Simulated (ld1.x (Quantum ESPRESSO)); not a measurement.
Run report: Ce, pseudopotential generation

- system: cerium (Ce, Z = 58), core [Kr] 4d10, reference valence 4f2 5s2 5p6 5d0 6s2 6p0, valence charge 12.
- method: TM potential, LDA (PZ), fully relativistic, made with ld1.x (Quantum ESPRESSO) 7.5

**Input file**
```
 &input
   title='Ce', zed=58., rel=2, dft='PZ', iswitch=3,
   config='[Xe] 4f2 5d0 6s2 6p0', rel_dist='average',
   nld=7, rlderiv=3.25, eminld=-5.0, emaxld=5.0, deld=0.02
 /
 &inputp
   pseudotype=2, tm=.true., lloc=2,
   nlcc=.true.,
   file_pseudopw='Ce.UPF', file_wfcaegen='ae.wfc', file_wfcncgen='nc.wfc', file_beta='beta', file_chi='chi'
 /
4
5S  1  0   2.00   0.00  1.80  1.80  0.0
5P  2  1   6.00   0.00  3.00  3.00  0.0
4F  4  3   2.00   0.00  1.35  1.35  0.0
5D  3  2   0.00   0.00  2.50  2.50  0.0
 &test
   configts(1)='4f2 5s2 5p6 5d0 6s2 6p0'
 /
```

Command:
```bash
ld1.x < Ce.in > Ce.out
```

**The program's output**
```
     Program LD1 v.7.5
 state nlj           4           3   2.5000000000000000       not converged
 state nlj           4           3   3.5000000000000000       not converged
     --------------------------- All-electron run ----------------------------

     Ce
     dirac relativistic calculation

     atomic number is 58.00
     dft =PZ   lsd =0 sic =0 latt =0  beta=0.20 tr2=1.0E-14
     Exchange-correlation= PZ
                           (   1   1   0   0   0   0   0)
     mesh =1255 r(mesh) = 100.94310 a.u. xmin = -7.00 dx = 0.01250
     1 Ry =  13.60569312 eV, c = 137.03599908

     n l j   nl                  e(Ry)          e(Ha)          e(eV)
     Spin orbit split results
     1 0 0.5 1S 1( 2.00)     -2953.8278     -1476.9139    -40188.8752
     2 0 0.5 2S 1( 2.00)      -472.4325      -236.2162     -6427.7714
     2 1 0.5 2P 1( 2.00)      -446.2161      -223.1081     -6071.0793
     2 1 1.5 2P 1( 4.00)      -413.4296      -206.7148     -5624.9969
     3 0 0.5 3S 1( 2.00)      -101.2556       -50.6278     -1377.6532
     3 1 0.5 3P 1( 2.00)       -90.1322       -45.0661     -1226.3105
     3 1 1.5 3P 1( 4.00)       -83.6909       -41.8454     -1138.6721
     4 0 0.5 4S 1( 2.00)       -20.0663       -10.0332      -273.0164
     4 1 0.5 4P 1( 2.00)       -15.9415        -7.9708      -216.8953
     4 1 1.5 4P 1( 4.00)       -14.5570        -7.2785      -198.0576
     3 2 1.5 3D 1( 4.00)       -64.1754       -32.0877      -873.1510
     3 2 2.5 3D 1( 6.00)       -62.7901       -31.3951      -854.3033
     5 0 0.5 5S 1( 2.00)        -2.7626        -1.3813       -37.5868
     5 1 0.5 5P 1( 2.00)        -1.6657        -0.8329       -22.6636
     5 1 1.5 5P 1( 4.00)        -1.4749        -0.7374       -20.0665
     4 2 1.5 4D 1( 4.00)        -7.7830        -3.8915      -105.8938
     4 2 2.5 4D 1( 6.00)        -7.5423        -3.7712      -102.6186
     4 3 2.5 4F 1( 0.86)        -0.0706        -0.0353        -0.9605
     4 3 3.5 4F 1( 1.14)        -0.0499        -0.0250        -0.6792
     5 2 1.5 5D 1( 0.00)        -0.1717        -0.0858        -2.3355
     5 2 2.5 5D 1( 0.00)        -0.1603        -0.0802        -2.1816
     6 0 0.5 6S 1( 2.00)        -0.2610        -0.1305        -3.5505
     6 1 0.5 6P 1( 0.00)        -0.1046        -0.0523        -1.4237
     6 1 1.5 6P 1( 0.00)        -0.0922        -0.0461        -1.2546
     Averaged results
     1 0     1S 1( 2.00)     -2953.8278     -1476.9139    -40188.8752
     2 0     2S 1( 2.00)      -472.4325      -236.2162     -6427.7714
     2 1     2P 1( 6.00)      -424.3585      -212.1792     -5773.6910
     3 0     3S 1( 2.00)      -101.2556       -50.6278     -1377.6532
     3 1     3P 1( 6.00)       -85.8380       -42.9190     -1167.8849
     4 0     4S 1( 2.00)       -20.0663       -10.0332      -273.0164
     4 1     4P 1( 6.00)       -15.0185        -7.5092      -204.3368
     3 2     3D 1(10.00)       -63.3442       -31.6721      -861.8424
     5 0     5S 1( 2.00)        -2.7626        -1.3813       -37.5868
     5 1     5P 1( 6.00)        -1.5385        -0.7692       -20.9322
     4 2     4D 1(10.00)        -7.6386        -3.8193      -103.9287
     4 3     4F 1( 2.00)        -0.0588        -0.0294        -0.7998
     5 2     5D 1( 0.00)        -0.1649        -0.0824        -2.2432
     6 0     6S 1( 2.00)        -0.2610        -0.1305        -3.5505
     6 1     6P 1( 0.00)        -0.0964        -0.0482        -1.3110

     final scf error:  5.2E-15 reached in  34 iterations

     Etot =  -17717.240973 Ry,   -8858.620486 Ha, -241055.343664 eV

     Ekin =   19004.556124 Ry,    9502.278062 Ha,  258570.158560 eV
     Encl =  -43193.029765 Ry,  -21596.514883 Ha, -587671.108035 eV
     Eh   =    6878.667881 Ry,    3439.333941 Ha,   93589.044290 eV
     Exc  =    -407.435213 Ry,    -203.717607 Ha,   -5543.438479 eV

     normalization and overlap integrals

     s(1S/1S) =  1.000000  <r> =   0.0246  <r2> =    0.0008  r(max) =   0.0158
     s(2S/2S) =  1.000000  <r> =   0.1048  <r2> =    0.0130  r(max) =   0.0887
     s(2P/2P) =  1.000000  <r> =   0.0880  <r2> =    0.0095  r(max) =   0.0682
     s(2P/2P) =  1.000000  <r> =   0.0942  <r2> =    0.0108  r(max) =   0.0735
     s(3S/3S) =  1.000000  <r> =   0.2786  <r2> =    0.0888  r(max) =   0.2565
     s(3P/3P) =  1.000000  <r> =   0.2683  <r2> =    0.0837  r(max) =   0.2410
     s(3P/3P) =  1.000000  <r> =   0.2805  <r2> =    0.0912  r(max) =   0.2534
     s(4S/4S) =  1.000000  <r> =   0.6388  <r2> =    0.4609  r(max) =   0.5928
     s(4P/4P) =  1.000000  <r> =   0.6579  <r2> =    0.4928  r(max) =   0.6002
     s(4P/4P) =  1.000000  <r> =   0.6859  <r2> =    0.5354  r(max) =   0.6310
     s(3D/3D) =  1.000000  <r> =   0.2514  <r2> =    0.0746  r(max) =   0.2023
     s(3D/3D) =  1.000000  <r> =   0.2553  <r2> =    0.0768  r(max) =   0.2074
     s(5S/5S) =  1.000000  <r> =   1.5440  <r2> =    2.6835  r(max) =   1.3869
     s(5P/5P) =  1.000000  <r> =   1.7497  <r2> =    3.4805  r(max) =   1.5137
     s(5P/5P) =  1.000000  <r> =   1.8406  <r2> =    3.8547  r(max) =   1.5913
     s(4D/4D) =  1.000000  <r> =   0.7439  <r2> =    0.6429  r(max) =   0.6470
     s(4D/4D) =  1.000000  <r> =   0.7540  <r2> =    0.6604  r(max) =   0.6551
     s(4F/4F) =  1.000000  <r> =   1.3040  <r2> =    2.5790  r(max) =   0.7240
     s(4F/4F) =  1.000000  <r> =   1.3428  <r2> =    2.8026  r(max) =   0.7331
     s(5D/5D) =  1.000000  <r> =   3.2699  <r2> =   13.1098  r(max) =   2.3153
     s(5D/5D) =  1.000000  <r> =   3.3598  <r2> =   13.8579  r(max) =   2.3740
     s(6S/6S) =  1.000000  <r> =   4.5060  <r2> =   23.0088  r(max) =   3.8654
     s(6P/6P) =  1.000000  <r> =   5.9334  <r2> =   40.2350  r(max) =   4.9632
     s(6P/6P) =  1.000000  <r> =   6.2291  <r2> =   44.3269  r(max) =   5.2177

     ------------------------ End of All-electron run ------------------------

     --------------------- Generating NC pseudopotential ---------------------

      Generating local pot.: lloc=2, j= 1.50, matching radius rcloc =   2.5000

      Generating local pot.: lloc=2, j= 2.50, matching radius rcloc =   2.5000

      Computing core charge for nlcc:

       r > 1.09 : true rho core
       r < 1.09 : rho core = a sin(br)/r    a=  16.55  b=   2.47

      Integrated core pseudo-charge :  11.31

     Fully relativistic calculation: |psi|^2

     Wfc 5S LC norm =  0.99979712 SC norm =  0.00020282 missing  0.00000006

     Wfc 5P LC norm =  0.99984157 SC norm =  0.00015834 missing  0.00000009

     Wfc 5P LC norm =  0.99985608 SC norm =  0.00014352 missing  0.00000039

     Wfc 4F LC norm =  0.99970159 SC norm =  0.00029839 missing  0.00000002

     Wfc 4F LC norm =  0.99970892 SC norm =  0.00029041 missing  0.00000067

      Wfc   5S  rcut= 1.803  Using Troullier-Martins method

      Wfc   5P  rcut= 2.973  Using Troullier-Martins method

      Wfc   5P  rcut= 2.973  Using Troullier-Martins method

      Wfc   4F  rcut= 1.336  Using Troullier-Martins method

      Wfc   4F  rcut= 1.336  Using Troullier-Martins method

       Warning: n=2, l=0 expected 1 nodes, found 2
       Setting wfc to zero for this iteration
       (This warning will only be printed once per wavefunction)

     ------------------- End of pseudopotential generation -------------------

 state nlj           4           3   2.5000000000000000       not converged
 state nlj           4           3   3.5000000000000000       not converged
     --------------------------- All-electron run ----------------------------

     Ce
     dirac relativistic calculation

     atomic number is 58.00
     dft =PZ   lsd =0 sic =0 latt =0  beta=0.20 tr2=1.0E-14
     Exchange-correlation= PZ
                           (   1   1   0   0   0   0   0)
     mesh =1255 r(mesh) = 100.94310 a.u. xmin = -7.00 dx = 0.01250
     1 Ry =  13.60569312 eV, c = 137.03599908

     n l j   nl                  e(Ry)          e(Ha)          e(eV)
     Spin orbit split results
     1 0 0.5 1S 1( 2.00)     -2953.8278     -1476.9139    -40188.8752
     2 0 0.5 2S 1( 2.00)      -472.4325      -236.2162     -6427.7714
     2 1 0.5 2P 1( 2.00)      -446.2161      -223.1081     -6071.0793
     2 1 1.5 2P 1( 4.00)      -413.4296      -206.7148     -5624.9969
     3 0 0.5 3S 1( 2.00)      -101.2556       -50.6278     -1377.6532
     3 1 0.5 3P 1( 2.00)       -90.1322       -45.0661     -1226.3105
     3 1 1.5 3P 1( 4.00)       -83.6909       -41.8454     -1138.6721
     4 0 0.5 4S 1( 2.00)       -20.0663       -10.0332      -273.0164
     4 1 0.5 4P 1( 2.00)       -15.9415        -7.9708      -216.8953
     4 1 1.5 4P 1( 4.00)       -14.5570        -7.2785      -198.0576
     3 2 1.5 3D 1( 4.00)       -64.1754       -32.0877      -873.1510
     3 2 2.5 3D 1( 6.00)       -62.7901       -31.3951      -854.3033
     5 0 0.5 5S 1( 2.00)        -2.7626        -1.3813       -37.5868
     5 1 0.5 5P 1( 2.00)        -1.6657        -0.8329       -22.6636
     5 1 1.5 5P 1( 4.00)        -1.4749        -0.7374       -20.0665
     4 2 1.5 4D 1( 4.00)        -7.7830        -3.8915      -105.8938
     4 2 2.5 4D 1( 6.00)        -7.5423        -3.7712      -102.6186
     4 3 2.5 4F 1( 0.86)        -0.0706        -0.0353        -0.9605
     4 3 3.5 4F 1( 1.14)        -0.0499        -0.0250        -0.6792
     5 2 1.5 5D 1( 0.00)        -0.1717        -0.0858        -2.3355
     5 2 2.5 5D 1( 0.00)        -0.1603        -0.0802        -2.1816
     6 0 0.5 6S 1( 2.00)        -0.2610        -0.1305        -3.5505
     6 1 0.5 6P 1( 0.00)        -0.1046        -0.0523        -1.4237
     6 1 1.5 6P 1( 0.00)        -0.0922        -0.0461        -1.2546
     Averaged results
     1 0     1S 1( 2.00)     -2953.8278     -1476.9139    -40188.8752
     2 0     2S 1( 2.00)      -472.4325      -236.2162     -6427.7714
     2 1     2P 1( 6.00)      -424.3585      -212.1792     -5773.6910
     3 0     3S 1( 2.00)      -101.2556       -50.6278     -1377.6532
     3 1     3P 1( 6.00)       -85.8380       -42.9190     -1167.8849
     4 0     4S 1( 2.00)       -20.0663       -10.0332      -273.0164
     4 1     4P 1( 6.00)       -15.0185        -7.5092      -204.3368
     3 2     3D 1(10.00)       -63.3442       -31.6721      -861.8424
     5 0     5S 1( 2.00)        -2.7626        -1.3813       -37.5868
     5 1     5P 1( 6.00)        -1.5385        -0.7692       -20.9322
     4 2     4D 1(10.00)        -7.6386        -3.8193      -103.9287
     4 3     4F 1( 2.00)        -0.0588        -0.0294        -0.7998
     5 2     5D 1( 0.00)        -0.1649        -0.0824        -2.2432
     6 0     6S 1( 2.00)        -0.2610        -0.1305        -3.5505
     6 1     6P 1( 0.00)        -0.0964        -0.0482        -1.3110

     final scf error:  5.2E-15 reached in  34 iterations

     Etot =  -17717.240973 Ry,   -8858.620486 Ha, -241055.343664 eV

     Ekin =   19004.556124 Ry,    9502.278062 Ha,  258570.158560 eV
     Encl =  -43193.029765 Ry,  -21596.514883 Ha, -587671.108035 eV
     Eh   =    6878.667881 Ry,    3439.333941 Ha,   93589.044290 eV
     Exc  =    -407.435213 Ry,    -203.717607 Ha,   -5543.438479 eV

     normalization and overlap integrals

     s(1S/1S) =  1.000000  <r> =   0.0246  <r2> =    0.0008  r(max) =   0.0158
     s(2S/2S) =  1.000000  <r> =   0.1048  <r2> =    0.0130  r(max) =   0.0887
     s(2P/2P) =  1.000000  <r> =   0.0880  <r2> =    0.0095  r(max) =   0.0682
     s(2P/2P) =  1.000000  <r> =   0.0942  <r2> =    0.0108  r(max) =   0.0735
     s(3S/3S) =  1.000000  <r> =   0.2786  <r2> =    0.0888  r(max) =   0.2565
     s(3P/3P) =  1.000000  <r> =   0.2683  <r2> =    0.0837  r(max) =   0.2410
     s(3P/3P) =  1.000000  <r> =   0.2805  <r2> =    0.0912  r(max) =   0.2534
     s(4S/4S) =  1.000000  <r> =   0.6388  <r2> =    0.4609  r(max) =   0.5928
     s(4P/4P) =  1.000000  <r> =   0.6579  <r2> =    0.4928  r(max) =   0.6002
     s(4P/4P) =  1.000000  <r> =   0.6859  <r2> =    0.5354  r(max) =   0.6310
     s(3D/3D) =  1.000000  <r> =   0.2514  <r2> =    0.0746  r(max) =   0.2023
     s(3D/3D) =  1.000000  <r> =   0.2553  <r2> =    0.0768  r(max) =   0.2074
     s(5S/5S) =  1.000000  <r> =   1.5440  <r2> =    2.6835  r(max) =   1.3869
     s(5P/5P) =  1.000000  <r> =   1.7497  <r2> =    3.4805  r(max) =   1.5137
     s(5P/5P) =  1.000000  <r> =   1.8406  <r2> =    3.8547  r(max) =   1.5913
     s(4D/4D) =  1.000000  <r> =   0.7439  <r2> =    0.6429  r(max) =   0.6470
     s(4D/4D) =  1.000000  <r> =   0.7540  <r2> =    0.6604  r(max) =   0.6551
     s(4F/4F) =  1.000000  <r> =   1.3040  <r2> =    2.5790  r(max) =   0.7240
     s(4F/4F) =  1.000000  <r> =   1.3428  <r2> =    2.8026  r(max) =   0.7331
     s(5D/5D) =  1.000000  <r> =   3.2699  <r2> =   13.1098  r(max) =   2.3153
     s(5D/5D) =  1.000000  <r> =   3.3598  <r2> =   13.8579  r(max) =   2.3740
     s(6S/6S) =  1.000000  <r> =   4.5060  <r2> =   23.0088  r(max) =   3.8654
     s(6P/6P) =  1.000000  <r> =   5.9334  <r2> =   40.2350  r(max) =   4.9632
     s(6P/6P) =  1.000000  <r> =   6.2291  <r2> =   44.3269  r(max) =   5.2177

     ------------------------ End of All-electron run ------------------------

     Computing logarithmic derivative in   3.26522

       Warning: n=1, l=0 expected 0 nodes, found 1
       Setting wfc to zero for this iteration
       (This warning will only be printed once per wavefunction)

       Warning: n=2, l=1 expected 0 nodes, found 1
       Setting wfc to zero for this iteration
       (This warning will only be printed once per wavefunction)

       Warning: n=4, l=3 expected 0 nodes, found 1
       Setting wfc to zero for this iteration
       (This warning will only be printed once per wavefunction)

 %%%%%%%%%%%%%%%%%%%%%%%%%%%%%%%%%%%%%%%%%%%%%%%%%%%%%%%%%%%%%%%%%%%%%%%%%%%%%%
     Error in routine run_pseudo (1):
     Errors in PS-KS equation
 %%%%%%%%%%%%%%%%%%%%%%%%%%%%%%%%%%%%%%%%%%%%%%%%%%%%%%%%%%%%%%%%%%%%%%%%%%%%%%

     stopping ...
```

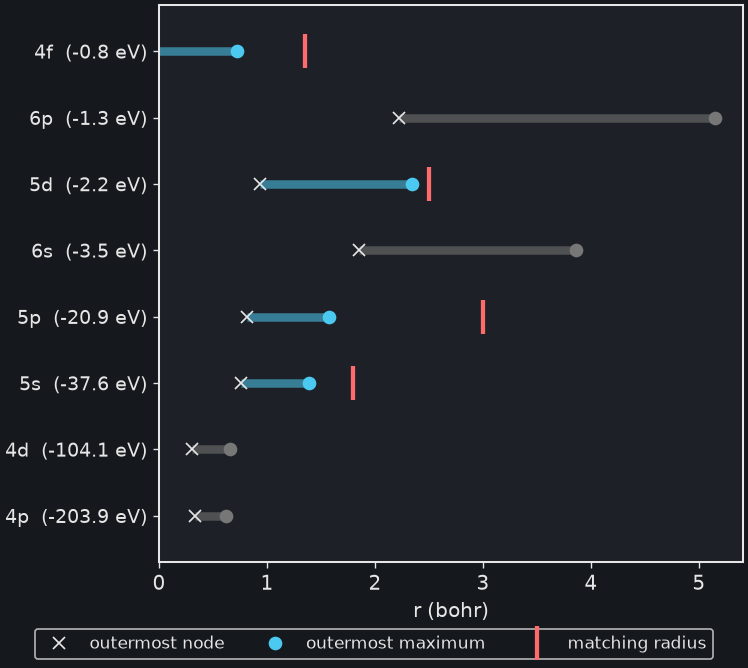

Figure 1. Outer shells of the all-electron reference atom: each bar runs from the outermost node (or the nucleus) to the outermost maximum of u(r); the tick is the radius chosen for the pseudo-wave. Shells without a tick have no pseudo-wave of their own. Levels, nodes and maxima are from ld1.x, scalar-relativistic.

- Radii against the shells: 5s: 1.80 bohr, outside the maximum; 5p: 3.00 bohr, outside the maximum; 5d: 2.50 bohr, outside the maximum; 4f: 1.35 bohr, outside the maximum.

**Outcome**

| quantity | value |
| --- | --- |
| outcome | ended with an error |
| hardware | 1 CPU thread, shared host |
| wall time | 0.87 s |

**What went wrong**

The generator stopped with the message “run_pseudo: Errors in PS-KS equation”. In words: the pseudo-atom solver did not find the valence states with the expected number of nodes, which is the usual sign of a ghost state.
